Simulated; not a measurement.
## Molecular dynamics, with input and output: C3H11NOSi (part 1 of 5)

System: C3H11NOSi, SMILES CCN([SiH3])CO.
Method: RKS BHLYP-D4/STO-3G.

The run did not end well. It belongs to a series of runs on one base structure; here: dynamics from the start.

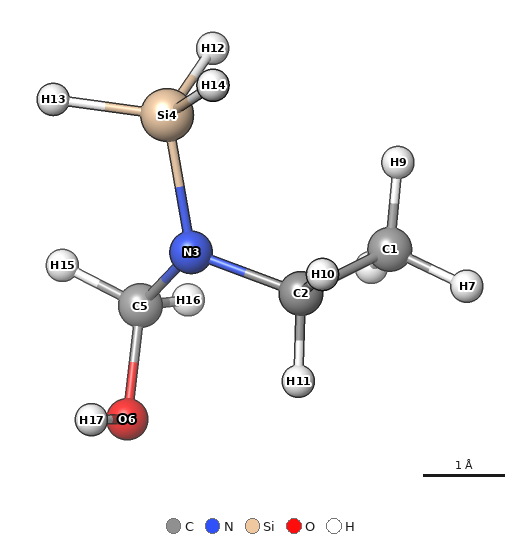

**Figure 1.** The input geometry (ball-and-stick view, seen at a tilt; atoms are numbered from 1 in the order of the input).

**What the run reported**

| quantity | value |
| --- | --- |
| outcome | stopped at the time limit |
| mean temperature over the second half | 102 K |
| trajectory | 395 steps, 395 fs |
| ensemble | nvt_langevin |
| temperature in the input | 100.0 K |
| time step | 1.0 fs |
| hardware | 1 thread of Intel Xeon (Granite Rapids), 12 GiB of memory available, shared host |
| wall time | 19 min |
| peak memory | 0.14 GiB |

**What went wrong**

The run was cut off by its time limit, so the output is incomplete.

**The input**
```yaml
crystal:
  periodic: [false, false, false]
  atoms:
    - { symbol: C, position_ang: [-1.305529, -1.104539, 0.952153] }
    - { symbol: C, position_ang: [0.086409, -0.430381, 1.086503] }
    - { symbol: "N", position_ang: [0.592237, 0.235257, -0.139511] }
    - { symbol: Si, position_ang: [0.93208, -0.763842, -1.538703] }
    - { symbol: C, position_ang: [-0.044543, 1.550804, -0.361954] }
    - { symbol: O, position_ang: [0.259705, 2.462614, 0.717841] }
    - { symbol: H, position_ang: [-1.60505, -1.533397, 1.909857] }
    - { symbol: H, position_ang: [-2.061279, -0.377194, 0.650896] }
    - { symbol: H, position_ang: [-1.282707, -1.905353, 0.210225] }
    - { symbol: H, position_ang: [0.817922, -1.188203, 1.398029] }
    - { symbol: H, position_ang: [0.035935, 0.329263, 1.877726] }
    - { symbol: H, position_ang: [-0.247975, -1.231905, -2.211815] }
    - { symbol: H, position_ang: [1.690888, 0.027989, -2.459506] }
    - { symbol: H, position_ang: [1.687824, -1.894677, -1.09122] }
    - { symbol: H, position_ang: [0.312967, 1.936466, -1.337675] }
    - { symbol: H, position_ang: [-1.151044, 1.509815, -0.403245] }
    - { symbol: H, position_ang: [1.263161, 2.377185, 0.780601] }
basis:
  gaussian: { orbitals: STO-3G }
hamiltonian:
  xc: { name: BHLYP }
  dispersion: d4
md:
  timestep: 1.0
  n_steps: 397
  ensemble: nvt_langevin
  temperature: 100.0
  initial_velocities: maxwell_boltzmann
  seed: 598235
  friction: 0.05
```

Launched with:
```bash
dft run input.yaml --threads 1 --pin off --max-ram 2048MiB --backend cpu --events-out ev --progress --plain --runs-dir out
```

**Log**
```
Engine: dft, x86_64-unknown-linux-gnu
Functional definition: BHLYP
  parameter a = 0.5
  exchange = (1 - a)*b88_x + a*exact_x
  correlation = lyp_c
673 factors; integrals over basis functions are off by at most 1.3e-5 eV
mean field evaluation 1: about -14521.5021 eV, gradient 2.6e1 eV
mean field evaluation 2: about -14522.9115 eV, gradient 1.6e1 eV
mean field evaluation 4: about -14523.6543 eV, gradient 3.5e-1 eV
mean field evaluation 8: about -14523.7231 eV, gradient 5.4e-3 eV
mean field -14523.72311332 eV, -533.7369798815 hartree, gradient 5.5e-5 eV, S^2 0.000000; 0 other end points of the search recorded, 0 dependent functions left out
the calculation of the forces begins
reference -14523.72326182 eV, -533.7369853386 hartree; 29, 29 occupied and 16, 16 virtual orbitals, 673 factors
md step     0: t =     0.00 fs  T =    94.1 K  F+E_penalty+E_count = -14524.16102497 eV  E_kin = 0.206816 eV  (21 SCF iters)
these checks for a lower state are left out or cut short: starts, cluster_reference, orbital_swaps, neighbouring_geometries, increment
673 factors; integrals over basis functions are off by at most 1.3e-5 eV
mean field evaluation 16: about -14523.6846 eV, gradient 2.1e-1 eV
mean field -14523.68476293 eV, -533.7355705304 hartree, gradient 2.0e-5 eV, S^2 0.000000; 0 other end points of the search recorded, 0 dependent functions left out
the calculation of the forces begins
reference -14523.68491138 eV, -533.7355759861 hartree; 29, 29 occupied and 16, 16 virtual orbitals, 673 factors
md step     1: t =     1.00 fs  T =    83.7 K  F+E_penalty+E_count = -14524.12289088 eV  E_kin = 0.183839 eV  (26 SCF iters, 3 dispersion substeps)
[... from here on the SCF iterations and repeated set-up lines of each step are left out, up to the last step ...]
md step     2: t =     2.00 fs  T =    51.7 K  F+E_penalty+E_count = -14524.06445310 eV  E_kin = 0.113630 eV  (26 SCF iters, 3 dispersion substeps)
md step     3: t =     3.00 fs  T =    63.5 K  F+E_penalty+E_count = -14524.05991105 eV  E_kin = 0.139595 eV  (26 SCF iters, 3 dispersion substeps)
md step     4: t =     4.00 fs  T =    82.9 K  F+E_penalty+E_count = -14524.07730275 eV  E_kin = 0.182237 eV  (26 SCF iters, 3 dispersion substeps)
md step     5: t =     5.00 fs  T =    61.8 K  F+E_penalty+E_count = -14524.05236943 eV  E_kin = 0.135830 eV  (26 SCF iters, 3 dispersion substeps)
md step     6: t =     6.00 fs  T =    46.8 K  F+E_penalty+E_count = -14523.99751847 eV  E_kin = 0.102926 eV  (26 SCF iters, 3 dispersion substeps)
md step     7: t =     7.00 fs  T =    33.5 K  F+E_penalty+E_count = -14523.97151561 eV  E_kin = 0.073515 eV  (26 SCF iters, 3 dispersion substeps)
md step     8: t =     8.00 fs  T =    58.6 K  F+E_penalty+E_count = -14524.00472540 eV  E_kin = 0.128786 eV  (26 SCF iters, 3 dispersion substeps)
md step     9: t =     9.00 fs  T =    71.0 K  F+E_penalty+E_count = -14524.03627740 eV  E_kin = 0.156105 eV  (26 SCF iters, 3 dispersion substeps)
md step    10: t =    10.00 fs  T =    73.7 K  F+E_penalty+E_count = -14524.02773712 eV  E_kin = 0.162056 eV  (26 SCF iters, 3 dispersion substeps)
md step    11: t =    11.00 fs  T =    71.7 K  F+E_penalty+E_count = -14524.01657728 eV  E_kin = 0.157549 eV  (26 SCF iters, 3 dispersion substeps)
md step    12: t =    12.00 fs  T =    71.2 K  F+E_penalty+E_count = -14524.03541382 eV  E_kin = 0.156482 eV  (26 SCF iters, 3 dispersion substeps)
md step    13: t =    13.00 fs  T =   100.8 K  F+E_penalty+E_count = -14524.06864493 eV  E_kin = 0.221444 eV  (26 SCF iters, 3 dispersion substeps)
md step    14: t =    14.00 fs  T =    87.6 K  F+E_penalty+E_count = -14524.07443419 eV  E_kin = 0.192471 eV  (26 SCF iters, 3 dispersion substeps)
md step    15: t =    15.00 fs  T =    71.9 K  F+E_penalty+E_count = -14524.04758706 eV  E_kin = 0.157910 eV  (26 SCF iters, 3 dispersion substeps)
md step    16: t =    16.00 fs  T =    66.7 K  F+E_penalty+E_count = -14524.01911877 eV  E_kin = 0.146464 eV  (22 SCF iters, 3 dispersion substeps)
md step    17: t =    17.00 fs  T =    65.5 K  F+E_penalty+E_count = -14524.02329645 eV  E_kin = 0.143947 eV  (26 SCF iters, 3 dispersion substeps)
md step    18: t =    18.00 fs  T =    79.3 K  F+E_penalty+E_count = -14524.04787077 eV  E_kin = 0.174344 eV  (26 SCF iters, 3 dispersion substeps)
md step    19: t =    19.00 fs  T =    77.0 K  F+E_penalty+E_count = -14524.05863511 eV  E_kin = 0.169300 eV  (26 SCF iters, 3 dispersion substeps)
md step    20: t =    20.00 fs  T =    63.2 K  F+E_penalty+E_count = -14524.04453939 eV  E_kin = 0.138838 eV  (26 SCF iters, 3 dispersion substeps)
md step    21: t =    21.00 fs  T =    53.1 K  F+E_penalty+E_count = -14524.02576165 eV  E_kin = 0.116678 eV  (26 SCF iters, 3 dispersion substeps)
md step    22: t =    22.00 fs  T =    55.4 K  F+E_penalty+E_count = -14524.03207467 eV  E_kin = 0.121675 eV  (26 SCF iters, 3 dispersion substeps)
md step    23: t =    23.00 fs  T =    68.3 K  F+E_penalty+E_count = -14524.05848046 eV  E_kin = 0.150041 eV  (26 SCF iters, 3 dispersion substeps)
md step    24: t =    24.00 fs  T =    76.2 K  F+E_penalty+E_count = -14524.06546968 eV  E_kin = 0.167514 eV  (26 SCF iters, 3 dispersion substeps)
md step    25: t =    25.00 fs  T =    71.5 K  F+E_penalty+E_count = -14524.04705562 eV  E_kin = 0.157127 eV  (26 SCF iters, 3 dispersion substeps)
md step    26: t =    26.00 fs  T =    75.2 K  F+E_penalty+E_count = -14524.03280782 eV  E_kin = 0.165282 eV  (26 SCF iters, 3 dispersion substeps)
md step    27: t =    27.00 fs  T =    78.8 K  F+E_penalty+E_count = -14524.02805222 eV  E_kin = 0.173117 eV  (26 SCF iters, 3 dispersion substeps)
md step    28: t =    28.00 fs  T =    77.6 K  F+E_penalty+E_count = -14524.02625557 eV  E_kin = 0.170456 eV  (26 SCF iters, 3 dispersion substeps)
md step    29: t =    29.00 fs  T =    60.5 K  F+E_penalty+E_count = -14524.00931396 eV  E_kin = 0.132881 eV  (26 SCF iters, 3 dispersion substeps)
md step    30: t =    30.00 fs  T =    58.5 K  F+E_penalty+E_count = -14523.98281020 eV  E_kin = 0.128581 eV  (26 SCF iters, 3 dispersion substeps)
md step    31: t =    31.00 fs  T =    50.7 K  F+E_penalty+E_count = -14523.96196499 eV  E_kin = 0.111391 eV  (26 SCF iters, 3 dispersion substeps)
md step    32: t =    32.00 fs  T =    68.3 K  F+E_penalty+E_count = -14523.96046745 eV  E_kin = 0.150146 eV  (26 SCF iters, 3 dispersion substeps)
md step    33: t =    33.00 fs  T =    77.5 K  F+E_penalty+E_count = -14523.97558006 eV  E_kin = 0.170255 eV  (22 SCF iters, 3 dispersion substeps)
md step    34: t =    34.00 fs  T =    82.7 K  F+E_penalty+E_count = -14523.99715757 eV  E_kin = 0.181812 eV  (26 SCF iters, 3 dispersion substeps)
md step    35: t =    35.00 fs  T =    88.5 K  F+E_penalty+E_count = -14524.00926934 eV  E_kin = 0.194571 eV  (26 SCF iters, 3 dispersion substeps)
md step    36: t =    36.00 fs  T =    83.5 K  F+E_penalty+E_count = -14524.00838363 eV  E_kin = 0.183443 eV  (26 SCF iters, 3 dispersion substeps)
md step    37: t =    37.00 fs  T =    86.3 K  F+E_penalty+E_count = -14524.00518800 eV  E_kin = 0.189746 eV  (26 SCF iters, 3 dispersion substeps)
md step    38: t =    38.00 fs  T =    75.4 K  F+E_penalty+E_count = -14523.99239636 eV  E_kin = 0.165762 eV  (26 SCF iters, 3 dispersion substeps)
md step    39: t =    39.00 fs  T =    61.1 K  F+E_penalty+E_count = -14523.96697902 eV  E_kin = 0.134357 eV  (26 SCF iters, 3 dispersion substeps)
md step    40: t =    40.00 fs  T =    52.2 K  F+E_penalty+E_count = -14523.94924261 eV  E_kin = 0.114687 eV  (26 SCF iters, 3 dispersion substeps)
md step    41: t =    41.00 fs  T =    59.2 K  F+E_penalty+E_count = -14523.96726046 eV  E_kin = 0.130166 eV  (26 SCF iters, 3 dispersion substeps)
md step    42: t =    42.00 fs  T =    73.1 K  F+E_penalty+E_count = -14523.99847231 eV  E_kin = 0.160717 eV  (26 SCF iters, 3 dispersion substeps)
md step    43: t =    43.00 fs  T =    81.3 K  F+E_penalty+E_count = -14524.00053458 eV  E_kin = 0.178690 eV  (26 SCF iters, 3 dispersion substeps)
md step    44: t =    44.00 fs  T =    68.9 K  F+E_penalty+E_count = -14523.96147668 eV  E_kin = 0.151297 eV  (26 SCF iters, 3 dispersion substeps)
md step    45: t =    45.00 fs  T =    70.7 K  F+E_penalty+E_count = -14523.93019777 eV  E_kin = 0.155259 eV  (26 SCF iters, 3 dispersion substeps)
md step    46: t =    46.00 fs  T =    90.0 K  F+E_penalty+E_count = -14523.96321658 eV  E_kin = 0.197756 eV  (26 SCF iters, 3 dispersion substeps)
md step    47: t =    47.00 fs  T =   115.9 K  F+E_penalty+E_count = -14524.01836494 eV  E_kin = 0.254661 eV  (26 SCF iters, 3 dispersion substeps)
md step    48: t =    48.00 fs  T =    93.1 K  F+E_penalty+E_count = -14524.01553447 eV  E_kin = 0.204590 eV  (26 SCF iters, 3 dispersion substeps)
md step    49: t =    49.00 fs  T =    91.8 K  F+E_penalty+E_count = -14523.98824910 eV  E_kin = 0.201829 eV  (26 SCF iters, 3 dispersion substeps)
md step    50: t =    50.00 fs  T =    91.6 K  F+E_penalty+E_count = -14523.96846368 eV  E_kin = 0.201347 eV  (22 SCF iters, 3 dispersion substeps)
md step    51: t =    51.00 fs  T =   102.0 K  F+E_penalty+E_count = -14523.95741008 eV  E_kin = 0.224118 eV  (26 SCF iters, 3 dispersion substeps)
md step    52: t =    52.00 fs  T =    91.0 K  F+E_penalty+E_count = -14523.95288998 eV  E_kin = 0.200019 eV  (26 SCF iters, 3 dispersion substeps)
md step    53: t =    53.00 fs  T =   110.5 K  F+E_penalty+E_count = -14523.95291160 eV  E_kin = 0.242889 eV  (26 SCF iters, 3 dispersion substeps)
md step    54: t =    54.00 fs  T =    99.5 K  F+E_penalty+E_count = -14523.94809959 eV  E_kin = 0.218541 eV  (26 SCF iters, 3 dispersion substeps)
md step    55: t =    55.00 fs  T =   102.9 K  F+E_penalty+E_count = -14523.95317824 eV  E_kin = 0.226208 eV  (26 SCF iters, 3 dispersion substeps)
md step    56: t =    56.00 fs  T =   115.0 K  F+E_penalty+E_count = -14523.95787459 eV  E_kin = 0.252781 eV  (26 SCF iters, 3 dispersion substeps)
md step    57: t =    57.00 fs  T =    99.9 K  F+E_penalty+E_count = -14523.93775034 eV  E_kin = 0.219422 eV  (26 SCF iters, 3 dispersion substeps)
md step    58: t =    58.00 fs  T =    91.9 K  F+E_penalty+E_count = -14523.90572529 eV  E_kin = 0.201958 eV  (26 SCF iters, 3 dispersion substeps)
md step    59: t =    59.00 fs  T =    97.5 K  F+E_penalty+E_count = -14523.89775984 eV  E_kin = 0.214325 eV  (26 SCF iters, 3 dispersion substeps)
md step    60: t =    60.00 fs  T =   103.8 K  F+E_penalty+E_count = -14523.91597373 eV  E_kin = 0.228128 eV  (26 SCF iters, 3 dispersion substeps)
md step    61: t =    61.00 fs  T =   140.4 K  F+E_penalty+E_count = -14523.93665148 eV  E_kin = 0.308554 eV  (26 SCF iters, 3 dispersion substeps)
md step    62: t =    62.00 fs  T =   137.5 K  F+E_penalty+E_count = -14523.93379571 eV  E_kin = 0.302121 eV  (26 SCF iters, 3 dispersion substeps)
md step    63: t =    63.00 fs  T =    99.4 K  F+E_penalty+E_count = -14523.90578779 eV  E_kin = 0.218491 eV  (26 SCF iters, 3 dispersion substeps)
md step    64: t =    64.00 fs  T =    95.0 K  F+E_penalty+E_count = -14523.88737515 eV  E_kin = 0.208794 eV  (26 SCF iters, 3 dispersion substeps)
md step    65: t =    65.00 fs  T =    99.2 K  F+E_penalty+E_count = -14523.90596809 eV  E_kin = 0.218063 eV  (26 SCF iters, 3 dispersion substeps)
md step    66: t =    66.00 fs  T =   109.9 K  F+E_penalty+E_count = -14523.93868303 eV  E_kin = 0.241545 eV  (26 SCF iters, 3 dispersion substeps)
md step    67: t =    67.00 fs  T =   114.3 K  F+E_penalty+E_count = -14523.95136406 eV  E_kin = 0.251127 eV  (23 SCF iters, 3 dispersion substeps)
md step    68: t =    68.00 fs  T =   118.1 K  F+E_penalty+E_count = -14523.94944208 eV  E_kin = 0.259596 eV  (26 SCF iters, 3 dispersion substeps)
md step    69: t =    69.00 fs  T =   132.4 K  F+E_penalty+E_count = -14523.96382278 eV  E_kin = 0.290858 eV  (26 SCF iters, 3 dispersion substeps)
md step    70: t =    70.00 fs  T =   143.9 K  F+E_penalty+E_count = -14523.99239397 eV  E_kin = 0.316296 eV  (26 SCF iters, 3 dispersion substeps)
md step    71: t =    71.00 fs  T =   157.9 K  F+E_penalty+E_count = -14524.01456305 eV  E_kin = 0.347049 eV  (26 SCF iters, 3 dispersion substeps)
md step    72: t =    72.00 fs  T =   149.0 K  F+E_penalty+E_count = -14524.00790026 eV  E_kin = 0.327418 eV  (26 SCF iters, 3 dispersion substeps)
md step    73: t =    73.00 fs  T =   123.3 K  F+E_penalty+E_count = -14523.99309726 eV  E_kin = 0.271049 eV  (26 SCF iters, 3 dispersion substeps)
md step    74: t =    74.00 fs  T =   110.2 K  F+E_penalty+E_count = -14523.99993691 eV  E_kin = 0.242089 eV  (26 SCF iters, 3 dispersion substeps)
md step    75: t =    75.00 fs  T =    97.5 K  F+E_penalty+E_count = -14524.00466416 eV  E_kin = 0.214250 eV  (26 SCF iters, 3 dispersion substeps)
md step    76: t =    76.00 fs  T =    87.5 K  F+E_penalty+E_count = -14523.99261749 eV  E_kin = 0.192319 eV  (26 SCF iters, 3 dispersion substeps)
md step    77: t =    77.00 fs  T =    83.5 K  F+E_penalty+E_count = -14523.97231954 eV  E_kin = 0.183471 eV  (26 SCF iters, 3 dispersion substeps)
md step    78: t =    78.00 fs  T =    82.5 K  F+E_penalty+E_count = -14523.96314706 eV  E_kin = 0.181201 eV  (26 SCF iters, 3 dispersion substeps)
md step    79: t =    79.00 fs  T =    87.8 K  F+E_penalty+E_count = -14523.97255819 eV  E_kin = 0.192863 eV  (26 SCF iters, 3 dispersion substeps)
md step    80: t =    80.00 fs  T =    91.7 K  F+E_penalty+E_count = -14523.97882246 eV  E_kin = 0.201605 eV  (26 SCF iters, 3 dispersion substeps)
md step    81: t =    81.00 fs  T =    95.1 K  F+E_penalty+E_count = -14523.97260191 eV  E_kin = 0.208994 eV  (26 SCF iters, 3 dispersion substeps)
md step    82: t =    82.00 fs  T =    73.2 K  F+E_penalty+E_count = -14523.96229062 eV  E_kin = 0.160888 eV  (26 SCF iters, 3 dispersion substeps)
md step    83: t =    83.00 fs  T =    66.2 K  F+E_penalty+E_count = -14523.95381933 eV  E_kin = 0.145520 eV  (26 SCF iters, 3 dispersion substeps)
md step    84: t =    84.00 fs  T =    60.0 K  F+E_penalty+E_count = -14523.96313073 eV  E_kin = 0.131808 eV  (26 SCF iters, 3 dispersion substeps)
md step    85: t =    85.00 fs  T =    72.3 K  F+E_penalty+E_count = -14523.98522613 eV  E_kin = 0.158843 eV  (22 SCF iters, 3 dispersion substeps)
md step    86: t =    86.00 fs  T =    78.9 K  F+E_penalty+E_count = -14523.99834106 eV  E_kin = 0.173404 eV  (26 SCF iters, 3 dispersion substeps)
md step    87: t =    87.00 fs  T =    84.4 K  F+E_penalty+E_count = -14524.01465156 eV  E_kin = 0.185479 eV  (26 SCF iters, 3 dispersion substeps)
md step    88: t =    88.00 fs  T =    96.4 K  F+E_penalty+E_count = -14524.03530919 eV  E_kin = 0.211776 eV  (26 SCF iters, 3 dispersion substeps)
md step    89: t =    89.00 fs  T =   103.0 K  F+E_penalty+E_count = -14524.03943757 eV  E_kin = 0.226241 eV  (26 SCF iters, 3 dispersion substeps)
md step    90: t =    90.00 fs  T =   102.2 K  F+E_penalty+E_count = -14524.02599331 eV  E_kin = 0.224677 eV  (27 SCF iters, 3 dispersion substeps)
md step    91: t =    91.00 fs  T =    92.9 K  F+E_penalty+E_count = -14524.01131862 eV  E_kin = 0.204140 eV  (26 SCF iters, 3 dispersion substeps)
md step    92: t =    92.00 fs  T =    97.2 K  F+E_penalty+E_count = -14524.00877111 eV  E_kin = 0.213636 eV  (26 SCF iters, 3 dispersion substeps)
md step    93: t =    93.00 fs  T =    93.1 K  F+E_penalty+E_count = -14524.01214632 eV  E_kin = 0.204532 eV  (26 SCF iters, 3 dispersion substeps)
md step    94: t =    94.00 fs  T =    91.7 K  F+E_penalty+E_count = -14524.00992659 eV  E_kin = 0.201405 eV  (26 SCF iters, 3 dispersion substeps)
md step    95: t =    95.00 fs  T =    90.2 K  F+E_penalty+E_count = -14523.99943845 eV  E_kin = 0.198150 eV  (26 SCF iters, 3 dispersion substeps)
md step    96: t =    96.00 fs  T =    95.4 K  F+E_penalty+E_count = -14523.99030197 eV  E_kin = 0.209546 eV  (26 SCF iters, 3 dispersion substeps)
md step    97: t =    97.00 fs  T =    93.7 K  F+E_penalty+E_count = -14523.99213588 eV  E_kin = 0.205877 eV  (26 SCF iters, 3 dispersion substeps)
md step    98: t =    98.00 fs  T =    93.5 K  F+E_penalty+E_count = -14524.00580471 eV  E_kin = 0.205374 eV  (26 SCF iters, 3 dispersion substeps)
md step    99: t =    99.00 fs  T =    81.4 K  F+E_penalty+E_count = -14524.02034512 eV  E_kin = 0.178853 eV  (26 SCF iters, 3 dispersion substeps)
md step   100: t =   100.00 fs  T =    84.3 K  F+E_penalty+E_count = -14524.02464669 eV  E_kin = 0.185133 eV  (26 SCF iters, 3 dispersion substeps)
md step   101: t =   101.00 fs  T =    95.1 K  F+E_penalty+E_count = -14524.02983582 eV  E_kin = 0.209029 eV  (26 SCF iters, 3 dispersion substeps)
md step   102: t =   102.00 fs  T =    95.1 K  F+E_penalty+E_count = -14524.02848649 eV  E_kin = 0.209061 eV  (22 SCF iters, 3 dispersion substeps)
md step   103: t =   103.00 fs  T =    95.4 K  F+E_penalty+E_count = -14524.02390301 eV  E_kin = 0.209694 eV  (26 SCF iters, 3 dispersion substeps)
md step   104: t =   104.00 fs  T =    72.9 K  F+E_penalty+E_count = -14524.02160576 eV  E_kin = 0.160138 eV  (26 SCF iters, 3 dispersion substeps)
```
